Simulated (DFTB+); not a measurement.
**Run report: CH5FO3Si, geometry relaxation (part 1 of 3)**

System: CH5FO3Si, SMILES O[SiH2]OC(O)F.
Method: GFN2-xTB, R-SCC, dispersion built in (DFTB+ 25.1).

The geometry: force field.

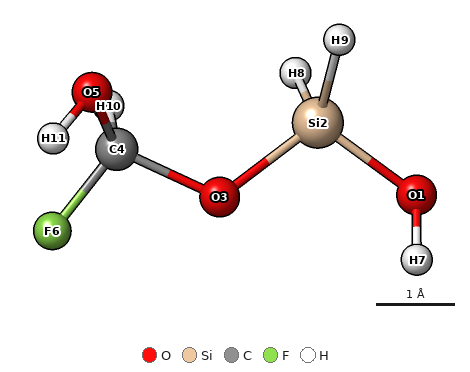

Figure 1. The structure as given in the input (ball-and-stick view, seen at a tilt; atoms are numbered from 1 in the order of the input). Bond lengths as drawn: C–F 1.34 Å, C–H 1.15 Å, C–O 1.33 to 1.47 Å, H–O 0.93 to 0.99 Å, H–Si 1.45 to 1.52 Å and O–Si 1.59 to 1.65 Å.

The input (dftb_in.hsd)
```
Geometry = GenFormat {
  11 C
  O Si C F H
     1  1     -2.112000      1.580600      0.203000
     2  2     -0.918400      0.662200      0.702000
     3  1     -0.163700      0.072900     -0.637200
     4  3      0.826700     -0.987300     -0.413200
     5  1      2.027100     -0.560100     -0.030300
     6  4      0.956900     -1.554200     -1.624600
     7  5     -2.015900      1.999000     -0.692600
     8  5     -1.420600     -0.441600      1.488600
     9  5      0.010900      1.491100      1.567900
    10  5      0.377400     -1.771300      0.292500
    11  5      2.497000     -0.548200     -0.835500
}

Driver = GeometryOptimisation {
  Optimiser = Rational {}
  MaxSteps = 200
  Convergence = {
    GradElem = 0.003
  }
  AppendGeometries = Yes
}

Hamiltonian = xTB {
  Method = "GFN2-xTB"
  Charge = 0
  SCCTolerance = 1e-08
}

Analysis = {
  PrintForces = Yes
}

Options = {
  WriteResultsTag = Yes
}

ParserOptions = {
  ParserVersion = 14
}
```

Command:
```bash
dftb+ > dftb.out
```

The program's output
```
|  DFTB+ development version (commit: a23bfb2)

Reading input file 'dftb_in.hsd'
Parser version: 14

--------------------------------------------------------------------------------

Processed input in HSD format written to 'dftb_pin.hsd'

Starting initialization...
--------------------------------------------------------------------------------
OpenMP threads:              1
Chosen random seed:          1187697989
Current stacksize:           unlimited
Mode:                        Geometry optimisation relaxation
Self consistent charges:     Yes
SCC-tolerance:                 0.100000E-07
Max. scc iterations:                    100
Shell resolved Hubbard:      Yes
Spin polarisation:           No
Nr. of up electrons:            19.000000
Nr. of down electrons:          19.000000
Periodic boundaries:         No
Electronic solver:           Relatively robust
Mixer:                       Broyden mixer
Mixing parameter:                  0.200000
Nr. of chrg. vec. in memory:            100
Max. SCC-cycles:                        100
Max. nr. of geometry steps:             200
tblite library version:      0.3.0
-> parametrization:          GFN2-xTB
-> repulsion:                Yes
-> dispersion:               Yes
-> halogen bonding:          No
-> electrostatics:           Yes
   -> isotropic:             Yes
   -> anisotropic:           Yes
   -> third-order:           Yes
Electronic temperature:              0.950045E-03 H      0.258520E-01 eV
Initial charges:             Set automatically (system chrg:   0.000E+00)
Included shells:             O:  s, p
                            Si:  s, p, d
                             C:  s, p
                             F:  s, p
                             H:  s
Extra options:
                             Mulliken analysis
                             Force calculation
Force type                   original

--------------------------------------------------------------------------------

***  Geometry step: 0

 iSCC Total electronic   Diff electronic      SCC error
    1   -0.23159000E+02    0.00000000E+00    0.16997463E+01
    2   -0.23439957E+02   -0.23159000E+02    0.12146806E+01
    3   -0.23510827E+02   -0.28095694E+00    0.43680605E+00
    4   -0.23524168E+02   -0.70869900E-01    0.55171487E+00
    5   -0.23563611E+02   -0.13340537E-01    0.12341986E+00
    6   -0.23561941E+02   -0.39443653E-01    0.12105026E+00
    7   -0.23567444E+02    0.16697680E-02    0.42256085E-01
    8   -0.23567529E+02   -0.55021618E-02    0.15101140E-01
    9   -0.23567444E+02   -0.85851512E-04    0.43021798E-02
   10   -0.23567428E+02    0.85711534E-04    0.33356255E-02
   11   -0.23567391E+02    0.15515007E-04    0.11127108E-02
   12   -0.23567385E+02    0.37340049E-04    0.91652202E-03
   13   -0.23567386E+02    0.57250851E-05    0.10722375E-03
   14   -0.23567386E+02   -0.62730580E-06    0.11140431E-03
   15   -0.23567386E+02   -0.31978857E-06    0.14016385E-04
   16   -0.23567386E+02    0.42443772E-06    0.14984694E-04
   17   -0.23567386E+02    0.92643432E-07    0.46740415E-05
   18   -0.23567386E+02   -0.20264078E-07    0.19121632E-05
   19   -0.23567386E+02   -0.21545862E-07    0.32018407E-06
   20   -0.23567386E+02   -0.68607626E-08    0.18533674E-06
   21   -0.23567386E+02    0.57133320E-09    0.15711627E-07
   22   -0.23567386E+02   -0.16140334E-09    0.62436194E-07
   23   -0.23567386E+02    0.26570746E-09    0.37582051E-08

Total Energy:                      -23.4532852146 H         -638.1964 eV
Extrapolated to 0K:                -23.4532852146 H         -638.1964 eV
Total Mermin free energy:          -23.4532852146 H         -638.1964 eV
Force related energy:              -23.4532852146 H         -638.1964 eV

total energy  -2.3453285E+01 H       energy change -2.3453285E+01 H
gradient norm  1.1464423E-01 H/a0    max. gradient  5.5480952E-02 H/a0
step length    0.0000000E+00 a0      max. step      0.0000000E+00 a0

--------------------------------------------------------------------------------

***  Geometry step: 1

 iSCC Total electronic   Diff electronic      SCC error
    1   -0.23571756E+02    0.00000000E+00    0.43156406E-01
    2   -0.23571816E+02   -0.43707275E-02    0.29095029E-01
    3   -0.23571892E+02   -0.59437622E-04    0.25737538E-01
    4   -0.23572266E+02   -0.76514176E-04    0.73744345E-02
    5   -0.23572292E+02   -0.37401798E-03    0.33400515E-02
    6   -0.23572300E+02   -0.25816042E-04    0.17461424E-02
    7   -0.23572303E+02   -0.76441018E-05    0.80140512E-03
    8   -0.23572304E+02   -0.27873381E-05    0.27904280E-03
    9   -0.23572299E+02   -0.11213087E-05    0.79140766E-04
   10   -0.23572300E+02    0.49313245E-05    0.24215162E-04
   11   -0.23572300E+02   -0.98423386E-06    0.11482931E-04
   12   -0.23572300E+02   -0.11629176E-06    0.34287865E-05
   13   -0.23572300E+02   -0.89335817E-07    0.79490588E-06
   14   -0.23572300E+02    0.46502358E-08    0.47337343E-06
   15   -0.23572300E+02   -0.37357815E-08    0.10080010E-06
   16   -0.23572300E+02   -0.27679405E-08    0.22454512E-07
   17   -0.23572300E+02   -0.84395779E-09    0.73595017E-08

Total Energy:                      -23.4622621600 H         -638.4406 eV
Extrapolated to 0K:                -23.4622621600 H         -638.4406 eV
Total Mermin free energy:          -23.4622621600 H         -638.4406 eV
Force related energy:              -23.4622621600 H         -638.4406 eV

total energy  -2.3462262E+01 H       energy change -8.9769455E-03 H
gradient norm  5.6194538E-02 H/a0    max. gradient  2.8407145E-02 H/a0
step length    1.1317578E-01 a0      max. step      5.4770309E-02 a0

--------------------------------------------------------------------------------

***  Geometry step: 2

 iSCC Total electronic   Diff electronic      SCC error
    1   -0.23578994E+02    0.00000000E+00    0.44808473E-01
    2   -0.23579067E+02   -0.66936344E-02    0.43420833E-01
    3   -0.23579292E+02   -0.73640753E-04    0.32094367E-01
    4   -0.23579911E+02   -0.22480008E-03    0.59240205E-02
    5   -0.23579919E+02   -0.61872491E-03    0.29916177E-02
    6   -0.23579924E+02   -0.84446991E-05    0.17492900E-02
    7   -0.23579927E+02   -0.51814215E-05    0.80408592E-03
    8   -0.23579926E+02   -0.29353803E-05    0.43733433E-03
    9   -0.23579917E+02    0.12284730E-05    0.97166549E-04
   10   -0.23579918E+02    0.91276838E-05    0.37170656E-04
   11   -0.23579918E+02   -0.75435422E-06    0.20431794E-04
   12   -0.23579918E+02   -0.14329672E-06    0.47459523E-05
   13   -0.23579918E+02   -0.27451744E-06    0.53963010E-06
   14   -0.23579918E+02   -0.24206738E-07    0.21110759E-06
   15   -0.23579918E+02   -0.79409830E-08    0.76170089E-07
   16   -0.23579918E+02   -0.61484684E-09    0.23130906E-07
   17   -0.23579918E+02   -0.11155841E-08    0.64155563E-08

Total Energy:                      -23.4658071021 H         -638.5371 eV
Extrapolated to 0K:                -23.4658071021 H         -638.5371 eV
Total Mermin free energy:          -23.4658071021 H         -638.5371 eV
Force related energy:              -23.4658071021 H         -638.5371 eV

total energy  -2.3465807E+01 H       energy change -3.5449420E-03 H
gradient norm  3.0542379E-02 H/a0    max. gradient  1.3400828E-02 H/a0
step length    1.1202795E-01 a0      max. step      5.8454564E-02 a0

--------------------------------------------------------------------------------

***  Geometry step: 3

 iSCC Total electronic   Diff electronic      SCC error
    1   -0.23582337E+02    0.00000000E+00    0.13248853E-01
    2   -0.23582344E+02   -0.24183748E-02    0.11658588E-01
    3   -0.23582442E+02   -0.73169154E-05    0.52602168E-02
    4   -0.23582575E+02   -0.98535924E-04    0.13094081E-02
    5   -0.23582577E+02   -0.13290848E-03    0.46364696E-03
    6   -0.23582576E+02   -0.20851588E-05    0.28509130E-03
    7   -0.23582573E+02    0.16165065E-05    0.14545793E-03
    8   -0.23582571E+02    0.32545227E-05    0.19149018E-04
    9   -0.23582572E+02    0.11429259E-05    0.74512849E-05
   10   -0.23582572E+02   -0.16074071E-06    0.31407091E-05
   11   -0.23582572E+02   -0.48464575E-07    0.11000243E-05
   12   -0.23582572E+02   -0.11465158E-07    0.67337817E-06
   13   -0.23582572E+02   -0.17282993E-08    0.17150438E-06
   14   -0.23582572E+02   -0.40036454E-08    0.23823600E-07
   15   -0.23582572E+02    0.18562929E-10    0.61531081E-08

Total Energy:                      -23.4665778426 H         -638.5581 eV
Extrapolated to 0K:                -23.4665778426 H         -638.5581 eV
Total Mermin free energy:          -23.4665778426 H         -638.5581 eV
Force related energy:              -23.4665778426 H         -638.5581 eV

total energy  -2.3466578E+01 H       energy change -7.7074056E-04 H
gradient norm  2.3010297E-02 H/a0    max. gradient  9.2194784E-03 H/a0
step length    3.7858877E-02 a0      max. step      1.9460767E-02 a0

--------------------------------------------------------------------------------

***  Geometry step: 4

 iSCC Total electronic   Diff electronic      SCC error
    1   -0.23588061E+02    0.00000000E+00    0.16901906E-01
    2   -0.23588089E+02   -0.54890507E-02    0.14135678E-01
    3   -0.23588273E+02   -0.28117344E-04    0.55878022E-02
    4   -0.23588415E+02   -0.18422589E-03    0.20243457E-02
    5   -0.23588394E+02   -0.14224815E-03    0.67922249E-03
    6   -0.23588389E+02    0.20733011E-04    0.35414529E-03
    7   -0.23588388E+02    0.50085902E-05    0.73605056E-04
    8   -0.23588388E+02    0.14143401E-05    0.33039571E-04
    9   -0.23588388E+02    0.26382209E-06    0.15353630E-04
   10   -0.23588388E+02   -0.23513290E-06    0.41147820E-05
   11   -0.23588388E+02   -0.20308528E-06    0.26012706E-05
   12   -0.23588388E+02   -0.17716985E-07    0.11961812E-05
   13   -0.23588388E+02   -0.18074189E-07    0.11437409E-06
   14   -0.23588388E+02   -0.14191269E-07    0.24118601E-07
   15   -0.23588388E+02    0.23506246E-08    0.89456240E-08

Total Energy:                      -23.4675963747 H         -638.5858 eV
Extrapolated to 0K:                -23.4675963747 H         -638.5858 eV
Total Mermin free energy:          -23.4675963747 H         -638.5858 eV
Force related energy:              -23.4675963747 H         -638.5858 eV

total energy  -2.3467596E+01 H       energy change -1.0185321E-03 H
gradient norm  1.8294301E-02 H/a0    max. gradient  7.4696243E-03 H/a0
step length    7.8971454E-02 a0      max. step      4.1112059E-02 a0

--------------------------------------------------------------------------------

***  Geometry step: 5

 iSCC Total electronic   Diff electronic      SCC error
    1   -0.23590948E+02    0.00000000E+00    0.13172851E-01
    2   -0.23590959E+02   -0.25595020E-02    0.10930887E-01
    3   -0.23591024E+02   -0.10830065E-04    0.27282679E-02
    4   -0.23591052E+02   -0.65400052E-04    0.12526956E-02
    5   -0.23591031E+02   -0.27715085E-04    0.50698120E-03
    6   -0.23591028E+02    0.21236091E-04    0.18789789E-03
    7   -0.23591029E+02    0.22878835E-05    0.29239871E-04
    8   -0.23591029E+02   -0.79230626E-06    0.17204465E-04
    9   -0.23591029E+02   -0.47370488E-07    0.88415857E-05
   10   -0.23591029E+02   -0.69338913E-07    0.24505248E-05
   11   -0.23591029E+02   -0.11578424E-06    0.92965257E-06
   12   -0.23591029E+02   -0.18070331E-07    0.60198759E-06
   13   -0.23591029E+02   -0.54014073E-08    0.73696495E-07
   14   -0.23591029E+02   -0.72955935E-08    0.20425292E-07
   15   -0.23591029E+02    0.44364867E-09    0.54257161E-08

Total Energy:                      -23.4680409143 H         -638.5979 eV
Extrapolated to 0K:                -23.4680409143 H         -638.5979 eV
Total Mermin free energy:          -23.4680409143 H         -638.5979 eV
Force related energy:              -23.4680409143 H         -638.5979 eV

total energy  -2.3468041E+01 H       energy change -4.4453958E-04 H
gradient norm  1.7302062E-02 H/a0    max. gradient  6.5978470E-03 H/a0
step length    5.2162819E-02 a0      max. step      2.1998927E-02 a0

--------------------------------------------------------------------------------

***  Geometry step: 6

 iSCC Total electronic   Diff electronic      SCC error
    1   -0.23592663E+02    0.00000000E+00    0.21616046E-01
    2   -0.23592667E+02   -0.16339293E-02    0.18350718E-01
    3   -0.23592659E+02   -0.34301989E-05    0.37606943E-02
    4   -0.23592637E+02    0.73353612E-05    0.13647225E-02
    5   -0.23592625E+02    0.22789472E-04    0.66869847E-03
    6   -0.23592621E+02    0.11991477E-04    0.22083100E-03
    7   -0.23592622E+02    0.34284743E-05    0.58050627E-04
    8   -0.23592623E+02   -0.78381214E-06    0.34253669E-04
    9   -0.23592623E+02   -0.90399609E-06    0.15609756E-04
   10   -0.23592623E+02    0.37677459E-07    0.36481069E-05
   11   -0.23592623E+02   -0.20609339E-06    0.16207613E-05
   12   -0.23592623E+02   -0.14380984E-07    0.54247405E-06
   13   -0.23592623E+02   -0.65975314E-08    0.16211538E-06
   14   -0.23592623E+02   -0.72522575E-08    0.36882226E-07
   15   -0.23592623E+02    0.19454660E-10    0.62366582E-08

Total Energy:                      -23.4685563943 H         -638.6119 eV
Extrapolated to 0K:                -23.4685563943 H         -638.6119 eV
Total Mermin free energy:          -23.4685563943 H         -638.6119 eV
Force related energy:              -23.4685563943 H         -638.6119 eV

total energy  -2.3468556E+01 H       energy change -5.1548001E-04 H
gradient norm  1.5455569E-02 H/a0    max. gradient  6.8727431E-03 H/a0
step length    7.4883924E-02 a0      max. step      3.2153922E-02 a0

--------------------------------------------------------------------------------

***  Geometry step: 7

 iSCC Total electronic   Diff electronic      SCC error
    1   -0.23592171E+02    0.00000000E+00    0.19327006E-01
    2   -0.23592159E+02    0.45170800E-03    0.16501232E-01
    3   -0.23592055E+02    0.12421807E-04    0.30002472E-02
    4   -0.23592002E+02    0.10410158E-03    0.10957016E-02
    5   -0.23592005E+02    0.52401100E-04    0.54750264E-03
    6   -0.23592008E+02   -0.26343414E-05    0.28014320E-03
    7   -0.23592008E+02   -0.30985832E-05    0.54960161E-04
    8   -0.23592008E+02   -0.30464520E-06    0.45911466E-04
    9   -0.23592008E+02    0.84084551E-06    0.17915920E-04
   10   -0.23592008E+02   -0.30260863E-06    0.45101897E-05
   11   -0.23592008E+02   -0.65067542E-07    0.13803751E-05
   12   -0.23592008E+02   -0.14965277E-07    0.46887393E-06
   13   -0.23592008E+02   -0.89122700E-08    0.17766164E-06
   14   -0.23592008E+02   -0.75265909E-08    0.21296857E-07
   15   -0.23592008E+02   -0.11054091E-08    0.37672174E-08

Total Energy:                      -23.4689645983 H         -638.6230 eV
Extrapolated to 0K:                -23.4689645983 H         -638.6230 eV
Total Mermin free energy:          -23.4689645983 H         -638.6230 eV
Force related energy:              -23.4689645983 H         -638.6230 eV

total energy  -2.3468965E+01 H       energy change -4.0820401E-04 H
gradient norm  1.4459025E-02 H/a0    max. gradient  6.1242239E-03 H/a0
step length    7.1407010E-02 a0      max. step      3.3253144E-02 a0

--------------------------------------------------------------------------------

***  Geometry step: 8

 iSCC Total electronic   Diff electronic      SCC error
    1   -0.23590055E+02    0.00000000E+00    0.20668906E-01
    2   -0.23590027E+02    0.19533727E-02    0.17239764E-01
    3   -0.23589859E+02    0.27368823E-04    0.22865423E-02
    4   -0.23589814E+02    0.16789697E-03    0.89182691E-03
    5   -0.23589825E+02    0.45219754E-04    0.47914568E-03
    6   -0.23589830E+02   -0.10653049E-04    0.32055663E-03
    7   -0.23589833E+02   -0.54034528E-05    0.71098025E-04
    8   -0.23589833E+02   -0.30306615E-05    0.35668294E-04
    9   -0.23589833E+02   -0.31693720E-07    0.21872348E-04
   10   -0.23589833E+02   -0.20835055E-06    0.35331634E-05
   11   -0.23589833E+02   -0.73650479E-07    0.13968419E-05
   12   -0.23589834E+02   -0.20889178E-07    0.49322592E-06
   13   -0.23589834E+02   -0.10230714E-07    0.74967850E-07
   14   -0.23589834E+02   -0.72284898E-08    0.16406491E-07
   15   -0.23589834E+02   -0.36190784E-09    0.24842446E-08

Total Energy:                      -23.4693183006 H         -638.6326 eV
Extrapolated to 0K:                -23.4693183006 H         -638.6326 eV
Total Mermin free energy:          -23.4693183006 H         -638.6326 eV
Force related energy:              -23.4693183006 H         -638.6326 eV
```

Time and hardware: the DFTB+ run behind this (11 atoms in its input) took 0.77 s of wall time on one thread of AMD EPYC 7R43 (Zen 3). The host was shared with other jobs, which can slow a run.
